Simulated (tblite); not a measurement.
# Molecular dynamics, with input and output: C$_{3}$H$_{8}$O$_{3}$S (part 1 of 2)

C$_{3}$H$_{8}$O$_{3}$S, SMILES CC(C)S(=O)(=O)O, computed with GFN2-xTB Langevin dynamics, gas phase (tblite 0.8.0).

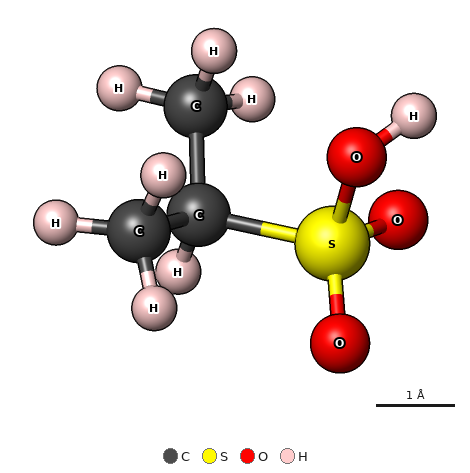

The starting structure (ball-and-stick view, seen at a tilt). Bond lengths as drawn: C–C 1.51 Å, C–H 1.09 Å, C–S 1.81 Å, H–O 0.96 Å and O–S 1.43 to 1.62 Å.

### The input
```
{"job": {"dt": 1.5, "steps": 5000, "equilibration": 400, "friction": 0.005, "h_mass": 4.0, "temperature": 600, "xc": "GFN2-xTB", "basis": "xTB", "kind": "md"}, "charge": 0, "multiplicity": 1}
C     -1.093009    -0.888756     0.761122
C     -0.452638    -0.266747    -0.456600
C     -0.697104     1.213348    -0.631373
S      1.335762    -0.494238    -0.264751
O      1.631519    -1.869296    -0.026096
O      2.056710     0.188274    -1.299811
O      1.613076     0.340014     1.101454
H     -0.747963    -1.914371     0.862955
H     -2.178272    -0.881521     0.680385
H     -0.799360    -0.339446     1.652240
H     -0.690507    -0.821002    -1.363686
H     -0.045481     1.595808    -1.413597
H     -0.478865     1.739374     0.295316
H     -1.732134     1.407085    -0.906215
H      2.260610     1.023433     0.921010
```

The first line tells a small driver script what to run in tblite; the rest is the geometry in Å.

Hardware: 1 CPU thread, shared host.

Launch command:
```bash
OMP_NUM_THREADS=1 python <driver script> task.json out
```

### Output
```
t/fs     T/K   E - E0/eV
     0.0    634.6    -0.0000
   337.5    504.7     1.0247
   675.0    848.7     0.8718
  1012.5    679.4     0.9044
  1350.0    655.3     0.9504
  1687.5    783.0     1.7753
  2025.0    721.3     1.6602
  2362.5    551.1     1.0286
  2700.0    642.0     0.9009
  3037.5    672.2     0.7967
  3375.0    698.6     0.7965
  3712.5    832.4     0.6291
  4050.0    704.4     0.8314
  4387.5    474.8     1.1249
  4725.0    525.3     1.1211
  5062.5    502.8     0.8980
  5400.0    794.4     1.0885
  5737.5    443.7     0.9706
  6075.0    718.1     1.2798
  6412.5    840.6     1.0424
  6750.0    441.2     1.2844
  7087.5    627.1     1.2597
  7425.0    792.6     0.9227
  7762.5    433.3     0.8061
  8100.0    485.0     0.9362
```

### Trajectory as extended XYZ (Å, eV, eV/Å), 25 frames, from step=0 to step=5400
```
15
Properties=species:S:1:pos:R:3:forces:R:3 step=0 time_fs=0.0 energy=-706.44070 temperature=634.6
C    -1.0930   -0.8888    0.7611   -0.0010   0.0000   0.0000
C    -0.4526   -0.2667   -0.4566    0.0030   0.0000  -0.0020
C    -0.6971    1.2133   -0.6314    0.0000   0.0020   0.0000
S     1.3358   -0.4942   -0.2648    0.0020   0.0010   0.0020
O     1.6315   -1.8693   -0.0261    0.0010   0.0020   0.0010
O     2.0567    0.1883   -1.2998   -0.0010  -0.0010  -0.0010
O     1.6131    0.3400    1.1015    0.0020   0.0020   0.0010
H    -0.7480   -1.9144    0.8630    0.0000   0.0000   0.0000
H    -2.1783   -0.8815    0.6804   -0.0010   0.0000   0.0000
H    -0.7994   -0.3394    1.6522    0.0000  -0.0010   0.0010
H    -0.6905   -0.8210   -1.3637   -0.0030  -0.0020  -0.0020
H    -0.0455    1.5958   -1.4136   -0.0010  -0.0010   0.0010
H    -0.4789    1.7394    0.2953   -0.0010  -0.0020   0.0000
H    -1.7321    1.4071   -0.9062    0.0010   0.0010   0.0000
H     2.2606    1.0234    0.9210   -0.0010  -0.0030   0.0000
15
Properties=species:S:1:pos:R:3:forces:R:3 step=225 time_fs=337.5 energy=-705.41600 temperature=504.7
C    -0.8368   -1.9066    0.5097   -2.3860   2.4160  -1.2040
C    -0.4318   -0.6561   -0.3305   -0.7690  -1.6420  -0.1230
C    -1.1320    0.6519   -0.1595   -0.8200  -0.6320   0.8620
S     1.3326   -0.4185   -0.1472   -1.4760  -0.7770   1.1500
O     1.8407   -1.7204   -0.0335    1.3430  -1.3680   0.5640
O     1.8246    0.3663   -1.1899    0.9060   1.8740  -1.4570
O     1.4963    0.3962    1.2687    0.5620   1.0140  -0.7340
H    -1.1492   -1.4448    1.3870   -0.5000   0.5230   2.2930
H     0.0090   -2.4552    0.7406    1.0210  -1.5290  -0.2680
H    -1.8139   -2.3506    0.1497    1.6800  -0.1330  -0.1240
H    -0.6485   -0.9112   -1.3446    0.8290  -0.4350  -0.9680
H    -0.3756    1.3585   -0.2881    0.9900   1.5230   0.1170
H    -1.6087    0.7300    0.8281    0.0250   0.2570  -0.4870
H    -1.7995    0.7850   -0.9912   -0.7950   0.2030   0.1490
H     1.9243    1.2779    1.1019   -0.6100  -1.2950   0.2300
15
Properties=species:S:1:pos:R:3:forces:R:3 step=450 time_fs=675.0 energy=-705.56893 temperature=848.7
C    -1.8979   -0.9645    0.7743   -0.6250  -2.4540   0.0310
C    -0.9274   -0.6637   -0.2942    0.5580   1.6010  -0.2580
C    -1.1723    0.8194   -0.6411   -0.4840  -1.6130   0.3010
S     0.7744   -0.8547    0.3451    2.7090  -0.0150   0.3670
O     1.1715   -2.2032    0.7821   -1.1850   1.7070  -0.5080
O     1.7566   -0.1908   -0.5179   -1.6600  -0.8340   0.7720
O     0.6790    0.1119    1.6712    0.3440  -0.6720   2.1380
H    -2.9105   -0.7054    0.5773   -0.7010   0.7570  -0.5430
H    -1.5926   -0.5429    1.6735    0.5490   1.2020   1.4400
H    -2.0038   -2.0129    1.0315    0.4330  -0.7010  -0.2650
H    -0.8278   -1.2873   -1.1481   -0.4820  -0.6040  -0.6330
H    -0.3541    1.3261   -1.0321    1.5200   0.5800  -0.6280
H    -1.4910    1.2527    0.2620    0.0360   0.9580   1.2250
H    -2.0149    0.9451   -1.2845   -0.4620  -0.2650  -0.8210
H     0.9565   -0.1837    2.6244   -0.5500   0.3540  -2.6190
15
Properties=species:S:1:pos:R:3:forces:R:3 step=675 time_fs=1012.5 energy=-705.53633 temperature=679.4
C    -2.2497   -0.7932    0.9197    0.6060   0.8010  -1.6510
C    -1.0476   -0.6851   -0.0485    0.6590   2.9260   3.9470
C    -0.7079    0.7455   -0.5645   -1.3760  -0.2050   0.7950
S     0.3671   -1.2606    0.9543    2.0460   1.1470   2.5790
O     0.1017   -2.1377    2.0728   -0.8740  -0.3240  -1.0140
O     1.4899   -1.5335    0.1369    0.0150  -0.6070  -1.0510
O     0.9950    0.0521    1.8512   -1.3370  -0.1120  -0.0520
H    -3.0959   -0.5157    0.2928   -0.5040  -0.6800   0.3100
H    -2.1923   -0.0271    1.6528    0.3150   0.7560   0.6970
H    -2.2884   -1.7209    1.4662   -0.1540  -0.3620  -0.4660
H    -1.0624   -1.2901   -0.8438   -0.1770  -2.4470  -2.6090
H     0.2510    0.7973   -1.0837   -0.4750  -0.1990   0.0560
H    -0.7494    1.5402    0.2047    0.4160  -0.7430   0.0150
H    -1.5937    0.9862   -1.1724    0.6520   0.0790  -0.5190
H     0.7641   -0.0438    2.8015    0.1900  -0.0300  -1.0360
15
Properties=species:S:1:pos:R:3:forces:R:3 step=900 time_fs=1350.0 energy=-705.49028 temperature=655.3
C    -2.2428   -2.0142    0.5384    1.9300  -0.5850   0.3500
C    -1.1308   -1.5845   -0.5100   -3.6270  -0.1960   0.7860
C    -1.4935   -0.2236   -1.0879    1.5300   0.4160  -0.3090
S     0.3903   -1.5704    0.4003    0.6750  -0.6210   1.0070
O     0.7273   -2.9039    0.8213   -0.4020   0.5850   0.0380
O     1.2981   -0.9233   -0.4587    1.4450   0.8850  -0.8060
O     0.2666   -0.6315    1.7672   -1.3490  -1.0320  -0.4860
H    -3.0051   -2.7268    0.3922   -0.4000  -1.2840  -1.6150
H    -2.8316   -1.2856    1.0077   -0.2100   2.1190   0.1370
H    -1.6937   -2.4382    1.3697    0.4860  -0.2580   0.2580
H    -1.0136   -2.3229   -1.3206    0.1900   0.1870   0.6270
H    -0.5181    0.2258   -1.4862   -1.4440  -0.4280   0.3940
H    -1.8936    0.4124   -0.2951    0.2020   0.0190  -0.2280
H    -2.2404   -0.2969   -1.8898    0.3970  -0.0350   0.2740
H     0.8855    0.0391    2.0165    0.5760   0.2260  -0.4270
15
Properties=species:S:1:pos:R:3:forces:R:3 step=1125 time_fs=1687.5 energy=-704.66541 temperature=783.0
C    -1.1253   -2.9341   -0.1077   -0.9820   0.5050   4.4420
C    -0.7017   -2.0902   -1.2004    1.6260  -1.8450  -3.0270
C    -1.8415   -1.3619   -1.7843   -2.5380  -0.9140   0.4690
S     0.4840   -0.9436   -0.5450    0.3920   2.2690  -6.0750
O     1.0722   -1.3535    0.6095    2.9300  -2.1980   4.1340
O     1.3444   -0.2833   -1.5902   -1.3960  -1.7340   1.8390
O    -0.4552    0.2021   -0.1293    1.6350   4.1940   0.2510
H    -1.5755   -3.9401   -0.1425    0.3830   0.7230  -0.7250
H    -1.8245   -2.2546    0.5187    0.2640  -1.1730  -0.9140
H    -0.2976   -2.9200    0.6170    0.1190  -0.9190  -0.2210
H    -0.0653   -2.6596   -1.9825   -0.9950   0.6730   0.8620
H    -1.6157   -0.9048   -2.7029    0.1980   0.6460  -1.0380
H    -2.1525   -0.6105   -1.0334   -0.1540  -0.3630  -0.6640
H    -2.7314   -2.1188   -1.9452    1.5450   1.4430   0.2060
H     0.3756    0.8978   -0.2111   -3.0280  -1.3090   0.4610
15
Properties=species:S:1:pos:R:3:forces:R:3 step=1350 time_fs=2025.0 energy=-704.78051 temperature=721.3
C    -0.5214   -3.3160    0.0849    2.6840  -2.2300  -0.3190
C    -0.0986   -2.9872   -1.2912    1.1620  -0.1700  -1.7840
C    -1.0821   -3.0503   -2.4501   -1.2270   1.4450   1.1780
S     0.2955   -1.0357   -1.4230    1.9370  -1.0500   7.0410
O     1.1843   -0.7134   -0.1990   -2.1720  -0.9700  -3.1120
O     0.7968   -0.6147   -2.6439    0.2440   0.4880  -2.4290
O    -1.1022   -0.2529   -0.9817   -0.4350  -2.5720  -4.7150
H    -0.5455   -4.4655    0.1021   -0.2320   1.6260   0.5170
H    -1.3376   -2.8693    0.4680   -3.1580   1.1090   0.6920
H     0.2808   -2.9343    0.7213    0.2540  -0.4480   0.1330
H     0.8334   -3.6650   -1.4014   -0.9480   1.6850  -0.5930
H    -0.6617   -2.6449   -3.3413    0.5920   0.0650  -0.5640
H    -1.8127   -2.2943   -2.1086   -0.1220   0.0000  -0.3810
H    -1.7344   -3.8720   -2.7217    0.6980  -0.7980   0.4570
H    -1.0021    0.1363   -0.1911    0.7220   1.8190   3.8780
15
Properties=species:S:1:pos:R:3:forces:R:3 step=1575 time_fs=2362.5 energy=-705.41208 temperature=551.1
C     0.2663   -3.5868    0.3987    2.0870   0.0120  -0.9940
C     0.0653   -3.4297   -1.1217    1.7120  -0.9740  -0.1800
C    -0.9751   -4.2374   -1.7739   -3.2040  -0.7120  -0.5320
S    -0.1212   -1.7278   -1.5165    1.3790   1.1240   0.0240
O     1.1550   -1.2379   -0.9798   -1.6900   0.6310  -1.3120
O    -0.5757   -1.4140   -2.8933    0.7450  -0.2990   2.6510
O    -1.3080   -1.3258   -0.4263    0.8190  -0.2600  -0.8900
H     0.8901   -4.5101    0.4233   -0.8370   0.4100   0.8470
H    -0.5538   -3.5421    1.0713   -0.9030  -0.4380  -0.0940
H     0.9283   -2.7661    0.7396   -0.2180  -0.3400  -0.4080
H     1.1150   -3.7237   -1.5579   -1.7610   0.8340   0.3940
H    -1.4739   -3.8787   -2.7323    1.3090   0.2110   0.9720
H    -1.8983   -4.3960   -1.1385    1.0470   0.2150  -0.1490
H    -0.5869   -5.2041   -1.9858    0.1640  -0.9230  -0.2160
H    -1.8323   -0.7110   -0.9143   -0.6490   0.5080  -0.1150
15
Properties=species:S:1:pos:R:3:forces:R:3 step=1800 time_fs=2700.0 energy=-705.53980 temperature=642.0
C     0.7709   -3.2492    0.6052    2.2840  -1.3350  -0.2630
C     0.2311   -3.4980   -0.8317    0.1610  -0.2780   2.8760
C    -0.8453   -4.5178   -1.0287   -1.0450   0.8410   1.4730
S    -0.4701   -1.9544   -1.2245    0.2420   3.1270  -1.4760
O     0.6055   -0.9697   -1.2060   -1.0620  -0.6910   0.3150
O    -1.2203   -1.9323   -2.4729    0.1630  -0.3790   1.3770
O    -1.5045   -1.6227    0.0604    1.2570  -1.2640  -0.6880
H     1.6620   -3.9213    0.8958   -1.5850   0.2810  -0.5540
H     0.1666   -3.1140    1.4510   -1.7490  -0.8780   0.6420
H     1.2448   -2.3084    0.6595    0.7470   1.5010  -0.9020
H     1.1193   -3.6218   -1.3930    0.4970  -0.0980  -1.0550
H    -1.2905   -4.2750   -2.0057    0.1150  -0.8050   0.4110
H    -1.6284   -4.3130   -0.2026    0.9660  -0.4560  -1.3480
H    -0.4164   -5.4934   -0.8497   -0.3830  -0.3340  -0.5080
H    -2.0719   -0.9172   -0.1814   -0.6070   0.7670  -0.2990
15
Properties=species:S:1:pos:R:3:forces:R:3 step=2025 time_fs=3037.5 energy=-705.64396 temperature=672.2
C     0.4500   -3.3241   -0.0233    0.2050   2.6760  -2.5790
C    -0.2491   -3.6654   -1.4012    0.5200  -0.8270   1.4430
C    -1.0560   -4.9570   -1.4371    0.4820   0.8380   0.7680
S    -1.4111   -2.3729   -1.8757   -0.3600   0.6950   2.0190
O    -0.6159   -1.2238   -2.1345   -0.1590   0.3540  -0.1340
O    -2.5267   -2.6849   -2.7029    0.1860  -0.5710  -0.9700
O    -2.1968   -2.2080   -0.4101   -0.3540  -0.3140  -0.3800
H     0.9661   -4.1081    0.4615    0.6570  -0.8130  -0.2110
H    -0.2089   -2.9089    0.6949   -1.0010   0.2460   0.4120
H     1.1390   -2.4175   -0.3145   -0.8530  -1.8190   0.7900
H     0.5552   -3.5916   -2.1313   -0.2980  -0.3680  -0.2280
H    -1.0936   -5.3151   -2.4117   -0.1010  -0.6540  -1.7120
H    -2.0513   -4.8423   -1.0879   -1.0440   0.7770   0.1100
H    -0.7167   -5.7233   -0.7951    1.1360  -0.8190   0.6240
H    -3.0826   -2.6279   -0.5067    0.9830   0.6010   0.0490
15
Properties=species:S:1:pos:R:3:forces:R:3 step=2250 time_fs=3375.0 energy=-705.64419 temperature=698.6
C    -0.8720   -3.5318    0.1396   -2.4110   0.2990  -0.3760
C    -0.8999   -4.0237   -1.2769    0.4710  -0.7670  -0.4410
C    -1.3874   -5.4712   -1.2714    0.3270  -0.1450  -1.4150
S    -1.9466   -2.8288   -2.1910   -1.2580   0.0300   0.7600
O    -1.2173   -1.5867   -2.1761   -0.1640  -0.3080  -0.3670
O    -2.5807   -3.2919   -3.3981    0.7240   0.1830   0.8000
O    -3.1660   -2.5597   -1.0363    0.6960  -0.9180  -1.3770
H    -0.1884   -4.0305    0.7444    0.8810  -0.9130   0.9610
H    -1.9012   -3.4391    0.5960    0.9660  -0.9770  -0.3930
H    -0.6335   -2.5410    0.0417    1.2120   2.6980   0.1480
H     0.1187   -3.8192   -1.8072   -1.6070  -0.7550   0.8840
H    -1.3332   -5.8562   -2.3091   -0.6910   0.1670   0.4500
H    -2.3535   -5.6814   -0.7727    0.4800   0.6730  -0.6470
H    -0.6619   -6.0725   -0.7603    0.5070  -0.2260   0.5460
H    -2.9425   -1.6746   -0.8147   -0.1320   0.9580   0.4680
15
Properties=species:S:1:pos:R:3:forces:R:3 step=2475 time_fs=3712.5 energy=-705.81162 temperature=832.4
C    -1.4557   -2.8156    0.1406   -2.8220   0.6730   1.4780
C    -1.0090   -3.7251   -0.9590    1.6780  -0.2730   0.4120
C    -1.6022   -5.1227   -1.1278    1.3600   1.8530  -1.5980
S    -1.2106   -2.8862   -2.5534    2.0640  -1.3920  -0.5160
O    -0.9226   -1.5084   -2.3858    0.1230   0.7950  -0.2190
O    -0.5039   -3.6322   -3.5947   -0.3900   0.8370   0.9080
O    -2.7203   -3.1087   -2.8734   -1.7230   0.0930  -0.7230
H    -1.1309   -3.0848    1.1683   -0.1410  -0.3710  -0.7580
H    -2.6361   -2.6667    0.2208    2.1420  -0.7390  -0.3770
H    -1.1282   -1.7946    0.0290    0.4390   0.1660  -0.5680
H     0.1200   -3.8598   -0.8175   -1.2120   0.3660  -0.5540
H    -1.2899   -5.3925   -2.1550   -0.4910  -0.1740   0.4770
H    -2.6372   -5.0325   -1.0240   -1.4500  -0.4040   0.1080
H    -1.1108   -5.7442   -0.4552    0.2690  -1.3200   1.1870
H    -2.8900   -3.0330   -3.8331    0.1550  -0.1110   0.7440
15
Properties=species:S:1:pos:R:3:forces:R:3 step=2700 time_fs=4050.0 energy=-705.60929 temperature=704.4
C    -0.9267   -1.7183    0.3884   -1.5060  -0.5110   1.0500
C    -0.8630   -3.1063   -0.2471    3.0430   1.0510  -0.7240
C    -2.0492   -3.9089   -0.5716    0.0900  -1.8520   0.6580
S    -0.2065   -2.7694   -1.9899    0.7170  -0.6030   0.2930
O     0.9327   -1.9105   -1.9908    0.1770  -0.0680   0.1700
O    -0.1265   -4.0023   -2.7748   -0.2140   1.0590   0.6880
O    -1.4247   -1.9217   -2.5626   -0.9890  -0.7660  -1.2590
H    -1.5440   -1.7774    1.4007    0.7100   0.2730  -2.2020
H    -1.3873   -1.0413   -0.4081    0.6620  -0.5960   1.6050
H     0.0631   -1.4188    0.7448   -0.2590   0.2080  -0.6740
H     0.0964   -3.6467    0.0446   -1.6040   0.1220   0.3140
H    -1.7959   -4.3914   -1.4940   -0.0600  -0.4730  -0.7210
H    -2.9684   -3.4016   -0.7199   -0.5760   0.7420   0.2320
H    -2.1790   -4.7578    0.1169   -0.2330   0.4620   0.1820
H    -1.8330   -2.5863   -3.1608    0.0420   0.9530   0.3890
```

The tblite run behind this (15 atoms in its input) needed 36 s of wall time on one thread of AMD EPYC 7B13, with a peak memory of 0.33 GiB. The machine was shared, so the time is rough.
